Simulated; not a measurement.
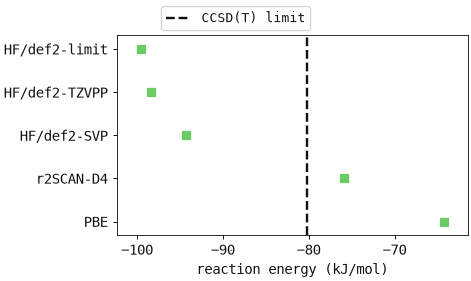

Electronic reaction energy of CH₆F₂Si₂ (FC[SiH2][SiH2]F) + NH₃ (N) → SiNH₄F (N[SiH2]F) + CH₅FSi (FC[SiH3]) (SMILES in brackets) at several levels (functionals in def2-TZVPP unless a basis is named), isolated molecules at PBE0-D4 triple-zeta geometries, minima by their frequencies, no zero-point or thermal terms. The line is frozen-core CCSD(T) at the basis limit (MP2 extrapolated from triple and quadruple zeta, plus CCSD(T) less MP2 in a smaller set). No dispersion term is added to PBE. The distance of HF/def2-SVP to the limit includes basis error.

### Which level comes closest to the line (CCSD(T) limit), and which misses most?

Closest r2SCAN-D4 (−75.9 kJ/mol), against −80.2 kJ/mol; farthest HF/def2-limit (−99.6 kJ/mol).

### What do zero-point energy and temperature add?

Zero-point change −2.7 kJ/mol; at 298.15 K and 1 bar the CCSD(T) limit plus thermal terms gives an enthalpy of reaction of −86.6 and a free energy of −87.6 kJ/mol (harmonic PBE0-D4 modes, ideal gas).

Note: one conformer of each flexible molecule.
